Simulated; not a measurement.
# Run report: C2F6 (charge +1), geometry relaxation

The run: geometry relaxation of C2F6, charge +1, multiplicity 2. Method and program: PBE0/def2-SVP, UKS.

The geometry comes from this level: PBE0-D4/def2-TZVP. Figures and captions count atoms from 1; the log counts them from 0 in places.

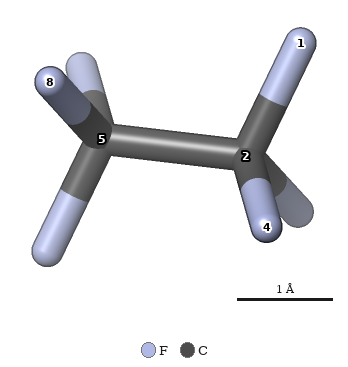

Figure 1. The starting structure (stick view, seen at a tilt; atoms are numbered from 1 in the order of the input). Bond lengths as drawn: C–C 1.55 Å and C–F 1.33 Å.

### Key numbers

| quantity | value |
| --- | --- |
| outcome | converged |
| total energy | −673.669035 hartree |
| basis functions | 112 |
| largest force | 0.001 eV/Å |
| ⟨S²⟩ | 0.751 |
| SCF solution under orbital rotations | stable |
| hardware | 1 thread of Arm Neoverse V2, 24 GiB of memory available, shared host |
| wall time | 71 s |
| peak memory | 0.38 GiB |

### Input
```yaml
crystal:
  periodic: [false, false, false]
  atoms:
    - {symbol: F, position_ang: [1.065570, -0.767260, 1.152000]}
    - {symbol: C, position_ang: [0.662650, -0.397300, -0.054910]}
    - {symbol: F, position_ang: [1.596070, 0.361280, -0.610920]}
    - {symbol: F, position_ang: [0.478560, -1.476610, -0.801220]}
    - {symbol: C, position_ang: [-0.662670, 0.397270, 0.054890]}
    - {symbol: F, position_ang: [-0.477000, 1.479670, 0.796360]}
    - {symbol: F, position_ang: [-1.068680, 0.762200, -1.152500]}
    - {symbol: F, position_ang: [-1.594500, -0.359250, 0.616310]}
basis:
  gaussian:
    orbitals: def2-SVP
hamiltonian:
  xc: pbe0
total_charge: 1
relax: {}
magnetization:
  spin_polarized: true
  initial_magnetization: 1
```

Launch command:
```bash
dft run run.yaml --threads 1 --pin off --max-ram 3480MiB --events-out events.jsonl --progress --plain --runs-dir runs
```

### Log
```
The last accepted step is kept in runs//last_step.txt (removed where the run ends without a failure and the disk answers)
Functional definition: PBE0
  name "PBE0"
  parameter a = 0.25
  parameter kappa = 0.804
  parameter beta = 0.06672455060314922
  exchange = (1 - a)*pbe_x(kappa = kappa, mu = beta*pi^2/3) + a*exact_x
  correlation = pbe_c(beta = beta)
1179 factors; integrals over basis functions are off by at most 2.1e-4 eV
mean field evaluation 1: about -18324.5406 eV, gradient 4.3e1 eV
mean field evaluation 2: about -18316.3994 eV, gradient 6.8e1 eV
mean field evaluation 4: about -18329.8444 eV, gradient 7.5e-1 eV
mean field evaluation 8: about -18329.9111 eV, gradient 2.7e-2 eV
mean field evaluation 16: about -18329.9111 eV, gradient 8.8e-5 eV
mean field -18329.91111959 eV, -673.6118091848 hartree, gradient 3.6e-5 eV, S^2 0.753473; 4 other end points of the search recorded, 0 dependent functions left out
the calculation of the forces begins
reference -18329.91112832 eV, -673.6118095058 hartree; 33, 32 occupied and 79, 80 virtual orbitals, 1179 factors
relax step   1: F+E_penalty+E_count = -18329.91111959 eV  Δ(F+E_penalty+E_count) = +0.000e0 eV  max|allowed force component| = 7.007e0 eV/Å  Δτ_max = 0.0000 Å  (59 SCF iters, accepted)
these checks for a lower state are left out or cut short: starts, cluster_reference, orbital_swaps, neighbouring_geometries, increment
1179 factors; integrals over basis functions are off by at most 2.6e-4 eV
mean field evaluation 32: about -18330.7340 eV, gradient 4.6e-1 eV
mean field -18330.73738731 eV, -673.6421739635 hartree, gradient 1.5e-5 eV, S^2 0.752503; 0 other end points of the search recorded, 0 dependent functions left out
the calculation of the forces begins
reference -18330.73739618 eV, -673.6421742896 hartree; 33, 32 occupied and 79, 80 virtual orbitals, 1179 factors
relax step   2: F+E_penalty+E_count = -18330.73738731 eV  Δ(F+E_penalty+E_count) = -8.263e-1 eV  max|allowed force component| = 4.210e0 eV/Å  Δτ_max = 0.0467 Å  (33 SCF iters, accepted)
these checks for a lower state are left out or cut short: starts, cluster_reference, orbital_swaps, neighbouring_geometries, increment
1179 factors; integrals over basis functions are off by at most 4.1e-4 eV
mean field -18331.31815116 eV, -673.6635166414 hartree, gradient 2.5e-5 eV, S^2 0.751216; 0 other end points of the search recorded, 0 dependent functions left out
the calculation of the forces begins
reference -18331.31816062 eV, -673.6635169890 hartree; 33, 32 occupied and 79, 80 virtual orbitals, 1179 factors
relax step   3: F+E_penalty+E_count = -18331.31815116 eV  Δ(F+E_penalty+E_count) = -5.808e-1 eV  max|allowed force component| = 1.696e0 eV/Å  Δτ_max = 0.1768 Å  (33 SCF iters, accepted)
these checks for a lower state are left out or cut short: starts, cluster_reference, orbital_swaps, neighbouring_geometries, increment
1179 factors; integrals over basis functions are off by at most 3.5e-4 eV
mean field -18331.44449568 eV, -673.6681597168 hartree, gradient 8.9e-6 eV, S^2 0.751319; 0 other end points of the search recorded, 0 dependent functions left out
the calculation of the forces begins
reference -18331.44450534 eV, -673.6681600717 hartree; 33, 32 occupied and 79, 80 virtual orbitals, 1179 factors
relax step   4: F+E_penalty+E_count = -18331.44449568 eV  Δ(F+E_penalty+E_count) = -1.263e-1 eV  max|allowed force component| = 5.583e-1 eV/Å  Δτ_max = 0.0937 Å  (32 SCF iters, accepted)
these checks for a lower state are left out or cut short: starts, cluster_reference, orbital_swaps, neighbouring_geometries, increment
1179 factors; integrals over basis functions are off by at most 3.7e-4 eV
mean field -18331.46738082 eV, -673.6690007303 hartree, gradient 5.9e-6 eV, S^2 0.751283; 0 other end points of the search recorded, 0 dependent functions left out
the calculation of the forces begins
reference -18331.46739044 eV, -673.6690010838 hartree; 33, 32 occupied and 79, 80 virtual orbitals, 1179 factors
relax step   5: F+E_penalty+E_count = -18331.46738082 eV  Δ(F+E_penalty+E_count) = -2.289e-2 eV  max|allowed force component| = 5.877e-2 eV/Å  Δτ_max = 0.0257 Å  (32 SCF iters, accepted)
these checks for a lower state are left out or cut short: starts, cluster_reference, orbital_swaps, neighbouring_geometries, increment
1179 factors; integrals over basis functions are off by at most 3.7e-4 eV
mean field evaluation 64: about -18331.4682 eV, gradient 2.5e-5 eV
mean field -18331.46822121 eV, -673.6690316142 hartree, gradient 2.5e-5 eV, S^2 0.751279; 0 other end points of the search recorded, 0 dependent functions left out
the calculation of the forces begins
reference -18331.46823078 eV, -673.6690319658 hartree; 33, 32 occupied and 79, 80 virtual orbitals, 1179 factors
relax step   6: F+E_penalty+E_count = -18331.46822121 eV  Δ(F+E_penalty+E_count) = -8.404e-4 eV  max|allowed force component| = 1.683e-2 eV/Å  Δτ_max = 0.0145 Å  (31 SCF iters, accepted)
these checks for a lower state are left out or cut short: starts, cluster_reference, orbital_swaps, neighbouring_geometries, increment
1179 factors; integrals over basis functions are off by at most 3.7e-4 eV
mean field -18331.46829235 eV, -673.6690342285 hartree, gradient 2.0e-5 eV, S^2 0.751279; 0 other end points of the search recorded, 0 dependent functions left out
the calculation of the forces begins
reference -18331.46830193 eV, -673.6690345804 hartree; 33, 32 occupied and 79, 80 virtual orbitals, 1179 factors
relax step   7: F+E_penalty+E_count = -18331.46829235 eV  Δ(F+E_penalty+E_count) = -7.114e-5 eV  max|allowed force component| = 1.438e-2 eV/Å  Δτ_max = 0.0034 Å  (25 SCF iters, accepted)
these checks for a lower state are left out or cut short: starts, cluster_reference, orbital_swaps, neighbouring_geometries, increment
1179 factors; integrals over basis functions are off by at most 3.7e-4 eV
mean field -18331.46830935 eV, -673.6690348533 hartree, gradient 5.6e-5 eV, S^2 0.751279; 0 other end points of the search recorded, 0 dependent functions left out
the calculation of the forces begins
reference -18331.46831893 eV, -673.6690352052 hartree; 33, 32 occupied and 79, 80 virtual orbitals, 1179 factors
relax step   8: F+E_penalty+E_count = -18331.46830935 eV  Δ(F+E_penalty+E_count) = -1.700e-5 eV  max|allowed force component| = 4.564e-4 eV/Å  Δτ_max = 0.0004 Å  (21 SCF iters, accepted)
```

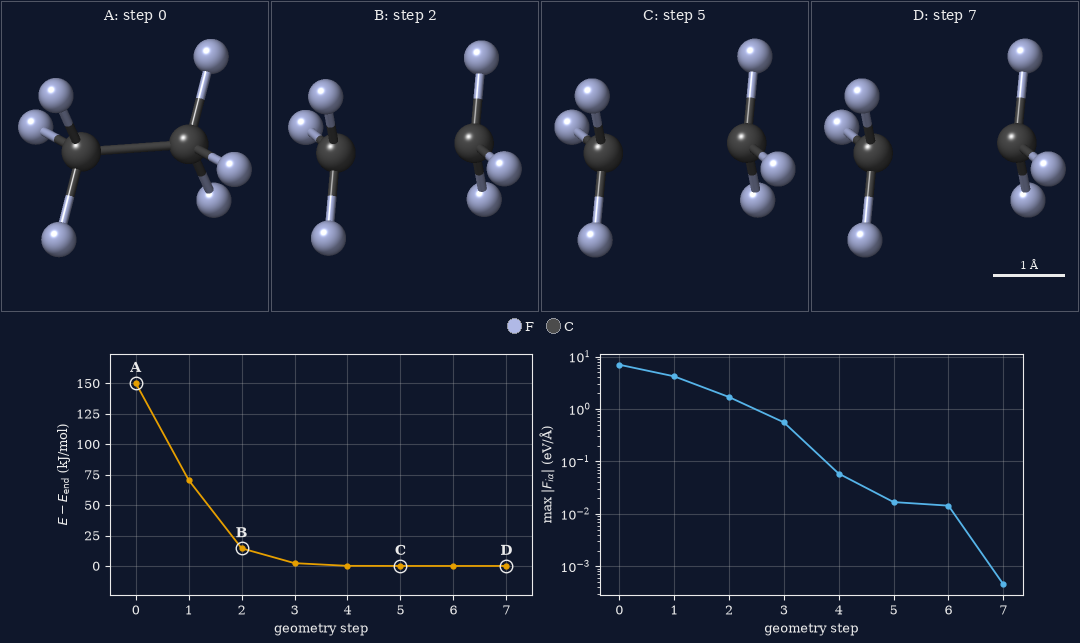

Figure 2. Frames of the relaxation (ball-and-stick view, seen at a tilt) above the curves, on which the letters mark them (the first geometry is step 0 here and step 1 in the log).

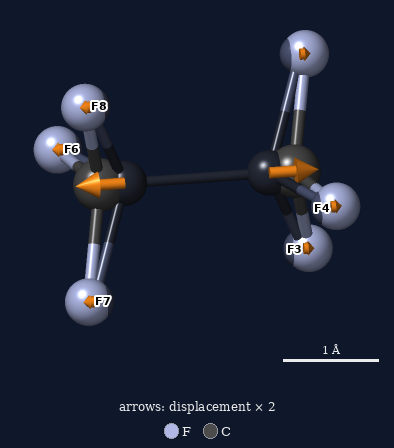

Figure 3. Start (faint) and end (solid) with the displacements as orange arrows, magnified 2 times (ball-and-stick view, seen at a tilt). The two geometries are laid on each other by the best rigid fit. The largest moves after the best rigid fit, 0.26 Å, are those of C2 and C5. By element the largest moves are C 0.26 Å, F 0.06 Å. Among the contacts that change: C2–C5 1.549 → 2.074 Å, C2–F3 1.325 → 1.271 Å. Bonds break: C2–C5 (1.55 → 2.07 Å). Among the angles that change: F6–C5–F7 109.1° → 116.4°. The energy falls by 150.2 kJ/mol in 7 geometry steps. Largest force component: 7 eV/Å at the start, 0.00046 eV/Å at the end. (Atoms are counted from 1 in the order of the input.)

```
1179 factors; integrals over basis functions are off by at most 3.7e-4 eV
mean field -18331.46830935 eV, -673.6690348533 hartree, gradient 5.6e-5 eV, S^2 0.751279; 1 other end points of the search recorded, 0 dependent functions left out
the calculation of the forces begins
reference -18331.46831893 eV, -673.6690352052 hartree; 33, 32 occupied and 79, 80 virtual orbitals, 1179 factors
Total energy: -18331.46831893 eV, -673.6690352052 hartree
Atom 0 at     1.115449    -0.794908     1.148351 Å, force    -0.000055     0.000090    -0.000064 eV/Å
Atom 1 at     0.887178    -0.531882    -0.073506 Å, force     0.000455    -0.000290    -0.000018 eV/Å
Atom 2 at     1.644532     0.331496    -0.616851 Å, force    -0.000094    -0.000020    -0.000007 eV/Å
Atom 3 at     0.526784    -1.507073    -0.803812 Å, force    -0.000047     0.000073     0.000060 eV/Å
Atom 4 at    -0.887178     0.531882     0.073509 Å, force    -0.000456     0.000288     0.000015 eV/Å
Atom 5 at    -0.526286     1.508132     0.802152 Å, force     0.000027    -0.000109    -0.000003 eV/Å
Atom 6 at    -1.116502     0.793177    -1.148523 Å, force     0.000093    -0.000029     0.000070 eV/Å
Atom 7 at    -1.643977    -0.330824     0.618690 Å, force     0.000078    -0.000003    -0.000052 eV/Å
Dipole moment:     0.000000     0.000000     0.000000 e Å
```

### Trajectory as extended XYZ (Å, eV, eV/Å), 8 frames, from step=1 to step=8
```
8
Properties=species:S:1:pos:R:3:forces:R:3 step=1 energy=-18329.91112
F     1.0656   -0.7673    1.1520   -1.3386   0.9040  -0.8557
C     0.6626   -0.3973   -0.0549    7.0074  -4.2001  -0.5800
F     1.5961    0.3613   -0.6109   -1.7532   0.0227   0.5171
F     0.4786   -1.4766   -0.8012   -0.8823   1.4548   0.6673
C    -0.6627    0.3973    0.0549   -7.0067   4.2010   0.5809
F    -0.4770    1.4797    0.7964    0.8800  -1.4588  -0.6619
F    -1.0687    0.7622   -1.1525    1.3423  -0.8979   0.8559
F    -1.5945   -0.3593    0.6163    1.7510  -0.0257  -0.5236
8
Properties=species:S:1:pos:R:3:forces:R:3 step=2 energy=-18330.73739
F     1.0271   -0.7448    1.1660   -0.6140   0.4783  -1.0032
C     0.7012   -0.4204   -0.0581    4.2100  -2.5234  -0.3486
F     1.5619    0.3930   -0.6126   -1.0656  -0.4821   0.4943
F     0.4347   -1.4609   -0.8039   -0.1159   1.0796   0.6573
C    -0.7012    0.4204    0.0581   -4.2097   2.5238   0.3490
F    -0.4333    1.4636    0.7997    0.1139  -1.0834  -0.6520
F    -1.0298    0.7404   -1.1664    0.6176  -0.4724   1.0035
F    -1.5605   -0.3913    0.6173    1.0637   0.4795  -0.5005
8
Properties=species:S:1:pos:R:3:forces:R:3 step=3 energy=-18331.31815
F     1.0688   -0.7645    1.1311    0.4305  -0.4339   1.6962
C     0.8525   -0.5111   -0.0706   -0.6819   0.4086   0.0562
F     1.5887    0.3424   -0.6042    1.1685   1.1379  -0.7680
F     0.4900   -1.4648   -0.7876   -0.3913  -1.4279  -1.0280
C    -0.8525    0.5111    0.0706    0.6818  -0.4087  -0.0565
F    -0.4896    1.4656    0.7863    0.3919   1.4292   1.0265
F    -1.0696    0.7632   -1.1312   -0.4317   0.4319  -1.6962
F    -1.5882   -0.3418    0.6057   -1.1679  -1.1370   0.7697
8
Properties=species:S:1:pos:R:3:forces:R:3 step=4 energy=-18331.44450
F     1.1453   -0.8137    1.1534   -0.1650   0.1571  -0.5582
C     0.9125   -0.5471   -0.0756    0.2538  -0.1519  -0.0209
F     1.6776    0.3197   -0.6224   -0.4085  -0.3620   0.2552
F     0.5531   -1.5300   -0.8107    0.1063   0.4850   0.3414
C    -0.9125    0.5471    0.0756   -0.2537   0.1520   0.0210
F    -0.5525    1.5312    0.8088   -0.1066  -0.4855  -0.3406
F    -1.1465    0.8118   -1.1536    0.1655  -0.1562   0.5583
F    -1.6770   -0.3189    0.6244    0.4083   0.3617  -0.2562
8
Properties=species:S:1:pos:R:3:forces:R:3 step=5 energy=-18331.46738
F     1.1243   -0.8002    1.1472   -0.0011  -0.0016   0.0235
C     0.8976   -0.5381   -0.0744   -0.0588   0.0350   0.0050
F     1.6532    0.3259   -0.6174    0.0087   0.0196  -0.0098
F     0.5358   -1.5121   -0.8043   -0.0123  -0.0150  -0.0133
C    -0.8976    0.5381    0.0744    0.0588  -0.0350  -0.0050
F    -0.5353    1.5132    0.8027    0.0123   0.0150   0.0133
F    -1.1253    0.7984   -1.1474    0.0011   0.0016  -0.0235
F    -1.6527   -0.3252    0.6193   -0.0087  -0.0196   0.0098
8
Properties=species:S:1:pos:R:3:forces:R:3 step=6 energy=-18331.46822
F     1.1128   -0.7934    1.1489    0.0080  -0.0032  -0.0157
C     0.8852   -0.5307   -0.0733   -0.0066   0.0039   0.0006
F     1.6421    0.3334   -0.6167    0.0018  -0.0168   0.0055
F     0.5240   -1.5057   -0.8038    0.0151   0.0052   0.0079
C    -0.8852    0.5307    0.0733    0.0066  -0.0039  -0.0006
F    -0.5235    1.5068    0.8021   -0.0152  -0.0053  -0.0078
F    -1.1139    0.7916   -1.1491   -0.0080   0.0033   0.0157
F    -1.6415   -0.3327    0.6187   -0.0019   0.0168  -0.0056
8
Properties=species:S:1:pos:R:3:forces:R:3 step=7 energy=-18331.46829
F     1.1157   -0.7951    1.1481   -0.0047   0.0022   0.0076
C     0.8868   -0.5317   -0.0735    0.0144  -0.0086  -0.0012
F     1.6447    0.3312   -0.6168   -0.0017   0.0086  -0.0027
F     0.5271   -1.5071   -0.8038   -0.0082  -0.0020  -0.0037
C    -0.8868    0.5317    0.0735   -0.0144   0.0086   0.0012
F    -0.5266    1.5082    0.8020    0.0081   0.0020   0.0038
F    -1.1168    0.7933   -1.1483    0.0047  -0.0021  -0.0076
F    -1.6441   -0.3305    0.6187    0.0017  -0.0086   0.0026
8
Properties=species:S:1:pos:R:3:forces:R:3 step=8 energy=-18331.46831
F     1.1154   -0.7949    1.1484   -0.0001   0.0001  -0.0001
C     0.8872   -0.5319   -0.0735    0.0005  -0.0003   0.0000
F     1.6445    0.3315   -0.6169   -0.0001   0.0000   0.0000
F     0.5268   -1.5071   -0.8038    0.0000   0.0001   0.0001
C    -0.8872    0.5319    0.0735   -0.0005   0.0003   0.0000
F    -0.5263    1.5081    0.8022    0.0000  -0.0001   0.0000
F    -1.1165    0.7932   -1.1485    0.0001   0.0000   0.0001
F    -1.6440   -0.3308    0.6187    0.0001   0.0000  -0.0001
```

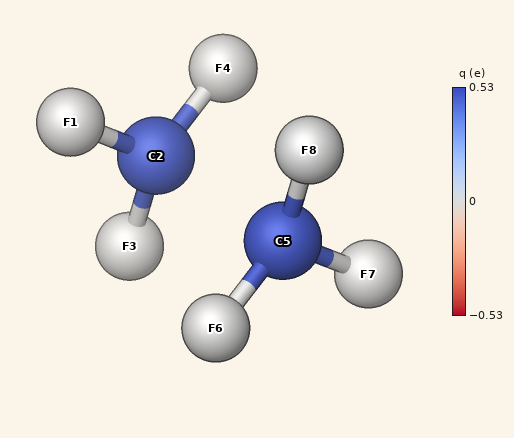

Figure 4. Mulliken charges, as the colour of each atom (ball-and-stick view, seen at a tilt; atoms are numbered from 1 in the order of the input). By element: F 0.00 and C +0.51 e.
